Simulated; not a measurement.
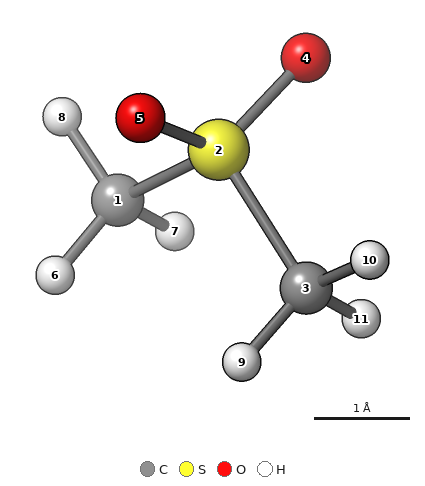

*The input geometry (ball-and-stick view, seen at a tilt; atoms are numbered from 1 in the order of the input).*

Run report: C₂H₆O₂S (charge +1), single-point calculation

System: C₂H₆O₂S, charge +1, multiplicity 2.
Method: RPA (PBE)/6-31G*, UKS.

The geometry is that of the parent species in another charge or spin state. The geometry comes from this level: PBE0-D4/def2-TZVP.

The program's output
```
Functional definition: PBE
  name "PBE"
  parameter kappa = 0.804
  parameter beta = 0.06672455060314922
  exchange = pbe_x(kappa = kappa, mu = beta*pi^2/3)
  correlation = pbe_c(beta = beta)
2058 factors; integrals over basis functions are off by at most 4.0e-9 eV
mean field evaluation 1: about -17061.0181 eV, gradient 6.5e1 eV
mean field evaluation 2: about -17060.9915 eV, gradient 6.5e1 eV
mean field evaluation 4: about -17071.7139 eV, gradient 3.4e1 eV
mean field evaluation 8: about -17077.1014 eV, gradient 5.6e-1 eV
mean field evaluation 16: about -17077.1014 eV, gradient 1.6e-3 eV
mean field evaluation 32: about -17075.6602 eV, gradient 6.9e0 eV
mean field evaluation 64: about -17077.0526 eV, gradient 4.3e-1 eV
mean field evaluation 96: about -17077.0992 eV, gradient 1.6e-1 eV
mean field -17077.10138255 eV, -627.5719005335 hartree, gradient 1.3e-8 eV, S^2 0.751929; 7 other end points of the search recorded, 0 dependent functions left out
9 core orbitals not correlated: weight in the atoms' cores, before any rotation towards them, 1.000 or more for the frozen orbitals, at most 0.000 for the correlated occupied ones
reference -17032.70253022 eV, -625.9402728052 hartree; 16, 15 occupied and 61, 62 virtual orbitals, 2058 factors
Total energy: -17065.03774219 eV, -627.1285699275 hartree
```

This output came from the following input.

Input file
```yaml
crystal:
  periodic: [false, false, false]
  atoms:
    - {symbol: C, position_ang: [-1.395080, 0.218240, 0.226770]}
    - {symbol: S, position_ang: [0.130930, 0.378630, -0.657560]}
    - {symbol: C, position_ang: [1.285050, -0.536410, 0.325900]}
    - {symbol: O, position_ang: [-0.013600, -0.299900, -1.915670]}
    - {symbol: O, position_ang: [0.519040, 1.761480, -0.622830]}
    - {symbol: H, position_ang: [-1.292500, 0.658370, 1.217690]}
    - {symbol: H, position_ang: [-1.678920, -0.831870, 0.280330]}
    - {symbol: H, position_ang: [-2.130180, 0.774970, -0.355220]}
    - {symbol: H, position_ang: [1.361640, -0.086370, 1.314720]}
    - {symbol: H, position_ang: [2.239660, -0.458440, -0.195310]}
    - {symbol: H, position_ang: [0.973950, -1.578680, 0.381180]}
basis:
  gaussian: {orbitals: 6-31G_st_-spherical.json}
total_charge: 1
magnetization: {spin_polarized: true, initial_magnetization: 1}
hamiltonian: {xc: {name: PBE}}
correlation: {method: rpa, frozen_orbitals: {C: 1, H: 0, O: 1, S: 5}}
accuracy: high
```

Command:
```bash
dft run job.yaml --threads 1 --pin off --max-ram 3480MiB --events-out events.jsonl --progress --plain --runs-dir runs
```

Results in brief

```json
{"quantity": "outcome", "value": "converged"}
{"quantity": "total energy", "value": "−627.128570 hartree"}
{"quantity": "SCF energy", "value": "−627.571901 hartree"}
{"quantity": "correlation energy", "value": "−1.188297 hartree"}
{"quantity": "basis functions", "value": "86"}
{"quantity": "⟨S²⟩", "value": "0.752"}
{"quantity": "SCF solution under orbital rotations", "value": "stable"}
{"quantity": "hardware", "value": "1 thread of Arm Neoverse V2, 24 GiB of memory available, shared host"}
{"quantity": "wall time", "value": "46 s"}
{"quantity": "peak memory", "value": "0.42 GiB"}
```
